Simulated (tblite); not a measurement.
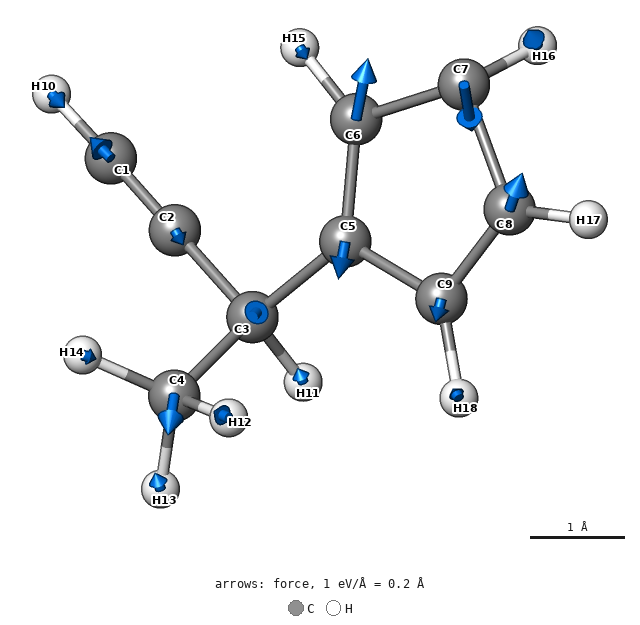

Starting geometry of C$_{9}$H$_{9}$ (multiplicity 2) with the computed forces as blue arrows. A ball-and-stick model, seen at a tilt.

Level of theory: tblite 0.8.0, GFN2-xTB geometry optimisation, gas phase. 

**What follows when this structure is relaxed?**

It isn't relaxed: the largest force vector, on C7, is 3.96 eV/Å. The final displacements have little in common with the starting forces (cosine between the two patterns 0.18). The largest move after the best rigid fit is that of H16, 1.31 Å. Largest moves by element: H 1.31 Å, C 0.49 Å. Some distances before and after: C6–C7 1.506 → 1.363 Å, C5–C6 1.315 → 1.423 Å, C3–C4 1.488 → 1.544 Å, C4–H12 1.138 → 1.087 Å. Bond angles that change, for instance: C6–C7–H16 106.5° → 127.3°, C8–C7–H16 106.3° → 124.5°, C7–C6–H15 121.4° → 127.6°. Among other motions, torsion angles change about C3–C4 by about 35°, C3–C5 by about 30°. After 135 geometry steps the energy has fallen by 35.7 kcal/mol. The run took 1.4 s on 1 thread of Arm Neoverse N1 (shared host).
